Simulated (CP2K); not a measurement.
# PM6 run of AlSiNH6O (SMILES O[SiH2][NH][AlH2])

What is the energy change on altering one bond length of AlSiNH6O at PM6? 

The results are computed with CP2K 2026.2.

4 further runs of the same task are left out: 2 that didn't finish, 2 set aside as unsound or not needed.

### Step 1. The system as given

AlSiNH6O has 10 atoms, charge 0, and is taken as a singlet. SMILES: `O[SiH2][NH][AlH2]`. Geometry: relaxed at PBE0-D4/def2-TZVP. This is one conformer, not always the lowest.

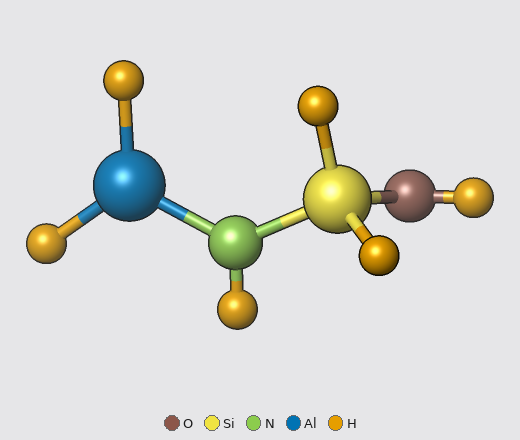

Viewed from a chosen angle; oxygen brown, silicon yellow, nitrogen green, aluminium blue, hydrogen amber.

### Step 2. Energy and forces at PM6

run.py

```python
import numpy as np
from ase import Atoms
from ase.calculators.cp2k import CP2K

atoms = Atoms(['O', 'Si', 'N', 'Al', 'H', 'H', 'H', 'H', 'H', 'H'],
              positions=[(-1.817400, -0.693800, -1.056500),
                         (-0.576600, 0.373900, -0.851600),
                         (0.693300, -0.382300, 0.009600),
                         (1.233300, -0.094800, 1.686300),
                         (-2.399800, -0.547900, -1.803100),
                         (-1.000200, 1.543800, -0.039500),
                         (-0.142800, 0.831300, -2.203200),
                         (1.159400, -1.127800, -0.493000),
                         (0.508400, 1.030600, 2.525200),
                         (2.425400, -0.984200, 2.228700)])
atoms.set_cell([14.8, 12.7, 14.7])
atoms.center()
cp2k_input = """
&FORCE_EVAL
    METHOD QS
    &DFT
        ! Quickstep
        &QS
            METHOD PM6
            EPS_DEFAULT 1.0E-10
            &SE
                &COULOMB
                    CUTOFF [angstrom] 50
                    RC_RANGE [angstrom] 0
                &END COULOMB
                &EXCHANGE
                    CUTOFF [angstrom] 50
                    RC_RANGE [angstrom] 0
                &END EXCHANGE
            &END SE
        &END QS
        ! no periodic images
        &POISSON
            PERIODIC NONE
            POISSON_SOLVER ANALYTIC
        &END POISSON
        &SCF
            SCF_GUESS ATOMIC
            EPS_SCF 1.0E-07
            MAX_SCF 80
            ADDED_MOS 2
            &DIAGONALIZATION
                ALGORITHM STANDARD
            &END DIAGONALIZATION
            &MIXING
                METHOD DIRECT_P_MIXING
                ALPHA 0.4
            &END MIXING
        &END SCF
        &PRINT
            &MOMENTS
                PERIODIC F
                REFERENCE COM
                MAX_MOMENT 1
            &END MOMENTS
            &MO ON
                ENERGIES T
                OCCUPATION_NUMBERS T
                NDIGITS 6
                &EACH
                    QS_SCF 0
                &END EACH
                ADD_LAST NUMERIC
            &END MO
            &HIRSHFELD OFF
            &END HIRSHFELD
        &END PRINT
    &END DFT
    &SUBSYS
    &END SUBSYS
&END FORCE_EVAL
"""
calculator = CP2K(command="cp2k.psmp -s", label="calc", inp=cp2k_input, basis_set=None, basis_set_file=None, potential_file=None, pseudo_potential=None, xc=None, cutoff=None, max_scf=None, charge=None, uks=False,
            force_eval_method=None, print_level="LOW", poisson_solver=None, stress_tensor=False)
atoms.calc = calculator
e = atoms.get_potential_energy()
f = atoms.get_forces()
print(f"energy = {e:.6f} eV")
print("forces (eV/angstrom):")
for s, v in zip(atoms.get_chemical_symbols(), f):
    print(f"{s:2s} {v[0]:10.5f} {v[1]:10.5f} {v[2]:10.5f}")
```

The run is started by

```
OMP_NUM_THREADS=1 python run.py
```

Standard output:

```text
energy = -677.343882 eV
forces (eV/angstrom):
O    -0.26057    0.56622   -0.71945
Si    1.21108    0.97274    1.51160
N    -0.17258    0.38649   -0.28722
Al   -0.48520    0.26961   -0.31598
H    -0.44562   -0.59518    0.13595
H    -0.05744   -0.48931   -0.42721
H    -0.21274   -0.38361    0.59680
H     0.55708   -0.67658   -0.13539
H     0.19886   -0.28799   -0.18217
H    -0.33288    0.23761   -0.17694
```

calc.out:

```text
CP2K| version string:                                       CP2K version 2026.2
 CP2K| Input file name                                                  calc.inp

 GLOBAL| Basis set file name                                           BASIS_SET
 GLOBAL| Potential file name                                           POTENTIAL
 GLOBAL| Coordinate file name                                      __STD_INPUT__
 GLOBAL| Method name                                                        CP2K
 GLOBAL| Project name                                                       calc
 GLOBAL| Run type                                                   ENERGY_FORCE
 GLOBAL| FFT library                                                       FFTW3
 GLOBAL| Diagonalization library                                       ScaLAPACK
 GLOBAL| Global print level                                                  LOW
 GLOBAL| Total number of message passing processes                             1
 GLOBAL| Number of threads for this process                                    1
 GLOBAL| CPU model name                                                  UNKNOWN

 GENERATE|  Preliminary Number of Bonds generated:                             0
 GENERATE|  Achieved consistency in connectivity generation.

 *** WARNING in qs_kind_types.F:2264 :: Information provided in the input ***
 *** file regarding BASIS for KIND <O> will be ignored!                   ***

 *** WARNING in qs_kind_types.F:2264 :: Information provided in the input ***
 *** file regarding BASIS for KIND <Si> will be ignored!                  ***

 *** WARNING in qs_kind_types.F:2264 :: Information provided in the input ***
 *** file regarding BASIS for KIND <N> will be ignored!                   ***

 *** WARNING in qs_kind_types.F:2264 :: Information provided in the input ***
 *** file regarding BASIS for KIND <Al> will be ignored!                  ***

 *** WARNING in qs_kind_types.F:2264 :: Information provided in the input ***
[... 55 lines left out ...]
  Step     Update method      Time    Convergence         Total energy    Change
[... 21 lines left out ...]
  *** SCF run converged in    19 steps ***
[... 6 lines left out ...]
  Total energy [eV]:                                         -677.34388189864148
[... 2 lines left out ...]
  Heat of formation [kcal/mol]:                               -48.58690597952962
[... 13 lines left out ...]
 SE_DIPOLE| Dipole type                                             non-periodic
 SE_DIPOLE| Moment [a.u.]          -0.21967992       0.11518314       0.31227529
 SE_DIPOLE| Moment [Debye]         -0.55837062       0.29276630       0.79372455
 SE_DIPOLE| Derivative [a.u.]       0.00000000       0.00000000       0.00000000

 ENERGY| Total FORCE_EVAL ( QS ) energy [hartree]            -24.891930725362343

 -------------------------------------------------------------------------------
 -                                                                             -
 -                                T I M I N G                                  -
 -                                                                             -
 -------------------------------------------------------------------------------
 SUBROUTINE                       CALLS  ASD         SELF TIME        TOTAL TIME
                                MAXIMUM       AVERAGE  MAXIMUM  AVERAGE  MAXIMUM
 CP2K                                 1  1.0    0.038    0.038    0.077    0.077
 qs_forces                            1  2.0    0.000    0.000    0.029    0.029
 qs_energies                          1  3.0    0.000    0.000    0.026    0.026
 scf_env_do_scf                       1  4.0    0.000    0.000    0.025    0.025
 scf_env_do_scf_inner_loop           19  5.0    0.001    0.001    0.025    0.025
 qs_scf_new_mos                      19  6.0    0.000    0.000    0.016    0.016
 calculate_dm_sparse                 19  7.0    0.000    0.000    0.009    0.009
 cp_dbcsr_plus_fm_fm_t               19  8.0    0.000    0.000    0.009    0.009
 rebuild_ks_matrix                   20  6.8    0.000    0.000    0.007    0.007
 build_se_fock_matrix                20  7.8    0.000    0.000    0.007    0.007
 dbcsr_multiply_generic              19  9.0    0.001    0.001    0.007    0.007
 qs_ks_update_qs_env                 19  6.0    0.000    0.000    0.006    0.006
 read_input                           1  2.0    0.004    0.004    0.006    0.006
 build_fock_matrix_coulomb           20  8.8    0.002    0.002    0.005    0.005
 make_m2s                            38 10.0    0.000    0.000    0.003    0.003
 -------------------------------------------------------------------------------

 -------------------------------------------------------------------------------
```

Run time: 0.76 s. Hardware: 1 thread of Arm Neoverse V2, shared host.

### Step 3. The distorted shape

job.py

```python
import numpy as np
from ase import Atoms
from ase.calculators.cp2k import CP2K

atoms = Atoms(['O', 'Si', 'N', 'Al', 'H', 'H', 'H', 'H', 'H', 'H'],
              positions=[(-1.613552, -0.744867, -0.795180),
                         (-0.372752, 0.322833, -0.590280),
                         (0.897148, -0.433367, 0.270920),
                         (1.437148, -0.145867, 1.947620),
                         (-2.399800, -0.547900, -1.803100),
                         (-0.796352, 1.492733, 0.221820),
                         (0.061048, 0.780233, -1.941880),
                         (1.363248, -1.178867, -0.231680),
                         (0.712248, 0.979533, 2.786520),
                         (2.629248, -1.035267, 2.490020)])
atoms.set_cell([15.0, 12.7, 14.7])
atoms.center()
inp = """
&FORCE_EVAL
    METHOD QUICKSTEP
    &DFT
        CHARGE 0
        MULTIPLICITY 1
        &QS
            METHOD PM6
            EPS_DEFAULT 1.0E-10
            &SE
                &COULOMB
                    CUTOFF [angstrom] 50
                    RC_RANGE [angstrom] 0
                &END COULOMB
                &EXCHANGE
                    CUTOFF [angstrom] 50
                    RC_RANGE [angstrom] 0
                &END EXCHANGE
            &END SE
        &END QS
        &POISSON
            PERIODIC NONE
            POISSON_SOLVER ANALYTIC
        &END POISSON
        &SCF
            SCF_GUESS ATOMIC
            EPS_SCF 1.0E-07
            MAX_SCF 80
            ADDED_MOS 2
            &DIAGONALIZATION
                ALGORITHM STANDARD
            &END DIAGONALIZATION
            &MIXING
                METHOD DIRECT_P_MIXING
                ALPHA 0.4
            &END MIXING
        &END SCF
        &PRINT
            &MOMENTS
                PERIODIC F
                REFERENCE COM
                MAX_MOMENT 1
            &END MOMENTS
            &MO ON
                ENERGIES T
                OCCUPATION_NUMBERS T
                NDIGITS 6
                &EACH
                    QS_SCF 0
                &END EACH
                ADD_LAST NUMERIC
            &END MO
            &HIRSHFELD OFF
            &END HIRSHFELD
        &END PRINT
    &END DFT
    &SUBSYS
    &END SUBSYS
&END FORCE_EVAL
"""
calc = CP2K(command="cp2k.psmp -s", label="mol", inp=inp, basis_set=None, basis_set_file=None, potential_file=None, pseudo_potential=None, xc=None, cutoff=None, max_scf=None, charge=None, uks=False,
            force_eval_method=None, print_level="LOW", poisson_solver=None, stress_tensor=False)
atoms.calc = calc
print("E / eV:", round(atoms.get_potential_energy(), 6))
forces = atoms.get_forces()
print(np.array2string(forces, precision=5, suppress_small=True))
print("largest force / (eV/A): %.4f" % np.linalg.norm(forces, axis=1).max())
```

The run is started by

```
OMP_NUM_THREADS=1 python job.py
```

Standard output:

```text
E / eV: -676.336445
[[-3.15096  1.06557 -4.23713]
 [ 0.35452  0.59682  0.97377]
 [-0.1753   0.39142 -0.26731]
 [-0.50935  0.26547 -0.35015]
 [ 3.30372 -0.75942  4.19382]
 [-0.04631 -0.47989 -0.43753]
 [-0.19491 -0.35897  0.60779]
 [ 0.54418 -0.67035 -0.13587]
 [ 0.2035  -0.28817 -0.17538]
 [-0.32909  0.23752 -0.17201]]
largest force / (eV/A): 5.3925
```

mol.out:

```text
CP2K| version string:                                       CP2K version 2026.2
 CP2K| Input file name                                                   mol.inp

 GLOBAL| Basis set file name                                           BASIS_SET
 GLOBAL| Potential file name                                           POTENTIAL
 GLOBAL| Coordinate file name                                      __STD_INPUT__
 GLOBAL| Method name                                                        CP2K
 GLOBAL| Project name                                                        mol
 GLOBAL| Run type                                                   ENERGY_FORCE
 GLOBAL| FFT library                                                       FFTW3
 GLOBAL| Diagonalization library                                       ScaLAPACK
 GLOBAL| Global print level                                                  LOW
 GLOBAL| Total number of message passing processes                             1
 GLOBAL| Number of threads for this process                                    1
 GLOBAL| CPU model name                                                  UNKNOWN

 GENERATE|  Preliminary Number of Bonds generated:                             0
 GENERATE|  Achieved consistency in connectivity generation.

 *** WARNING in qs_kind_types.F:2264 :: Information provided in the input ***
 *** file regarding BASIS for KIND <O> will be ignored!                   ***

 *** WARNING in qs_kind_types.F:2264 :: Information provided in the input ***
 *** file regarding BASIS for KIND <Si> will be ignored!                  ***

 *** WARNING in qs_kind_types.F:2264 :: Information provided in the input ***
 *** file regarding BASIS for KIND <N> will be ignored!                   ***

 *** WARNING in qs_kind_types.F:2264 :: Information provided in the input ***
 *** file regarding BASIS for KIND <Al> will be ignored!                  ***

 *** WARNING in qs_kind_types.F:2264 :: Information provided in the input ***
[... 55 lines left out ...]
  Step     Update method      Time    Convergence         Total energy    Change
[... 21 lines left out ...]
  *** SCF run converged in    19 steps ***
[... 6 lines left out ...]
  Total energy [eV]:                                         -676.33644489306573
[... 2 lines left out ...]
  Heat of formation [kcal/mol]:                               -25.35485488415382
[... 13 lines left out ...]
 SE_DIPOLE| Dipole type                                             non-periodic
 SE_DIPOLE| Moment [a.u.]           0.09793604       0.14547056       0.61901024
 SE_DIPOLE| Moment [Debye]          0.24892857       0.36974924       1.57336694
 SE_DIPOLE| Derivative [a.u.]       0.00000000       0.00000000       0.00000000

 ENERGY| Total FORCE_EVAL ( QS ) energy [hartree]            -24.854908095021795

 -------------------------------------------------------------------------------
 -                                                                             -
 -                                T I M I N G                                  -
 -                                                                             -
 -------------------------------------------------------------------------------
 SUBROUTINE                       CALLS  ASD         SELF TIME        TOTAL TIME
                                MAXIMUM       AVERAGE  MAXIMUM  AVERAGE  MAXIMUM
 CP2K                                 1  1.0    0.036    0.036    0.075    0.075
 qs_forces                            1  2.0    0.000    0.000    0.029    0.029
 qs_energies                          1  3.0    0.000    0.000    0.026    0.026
 scf_env_do_scf                       1  4.0    0.000    0.000    0.025    0.025
 scf_env_do_scf_inner_loop           19  5.0    0.001    0.001    0.025    0.025
 qs_scf_new_mos                      19  6.0    0.000    0.000    0.016    0.016
 calculate_dm_sparse                 19  7.0    0.000    0.000    0.009    0.009
 cp_dbcsr_plus_fm_fm_t               19  8.0    0.000    0.000    0.009    0.009
 rebuild_ks_matrix                   20  6.8    0.000    0.000    0.007    0.007
 build_se_fock_matrix                20  7.8    0.000    0.000    0.007    0.007
 dbcsr_multiply_generic              19  9.0    0.000    0.000    0.007    0.007
 qs_ks_update_qs_env                 19  6.0    0.000    0.000    0.006    0.006
 read_input                           1  2.0    0.004    0.004    0.006    0.006
 build_fock_matrix_coulomb           20  8.8    0.002    0.002    0.005    0.005
 make_m2s                            38 10.0    0.000    0.000    0.003    0.003
 -------------------------------------------------------------------------------

 -------------------------------------------------------------------------------
```

It took 0.74 s on 1 thread of Arm Neoverse V2, shared host.

### Step 4. What came out

At PM6:

```
                                                         quantity           value
                                        first shape: total energy    -24.89193 Eh
                                       first shape: dipole moment          1.01 D
                                         first shape: HOMO energy       -10.25 eV
                                         first shape: LUMO energy         0.55 eV
                                       first shape: HOMO–LUMO gap        10.81 eV
                                   first shape: heat of formation  -48.6 kcal/mol
                                    distorted shape: total energy    -24.85491 Eh
                                   distorted shape: dipole moment          1.64 D
                                     distorted shape: HOMO energy       -10.09 eV
                                     distorted shape: LUMO energy         0.56 eV
                                   distorted shape: HOMO–LUMO gap        10.66 eV
                               distorted shape: heat of formation  -25.4 kcal/mol
energy change with the O1–H5 bond stretched from 0.958 to 1.293 Å        1.007 eV
```

What this shows: With the O1–H5 bond stretched from 0.958 to 1.293 Å the energy rises by 1.01 eV (23 kcal/mol). The first shape isn't relaxed at this level, so the change isn't measured from a minimum.
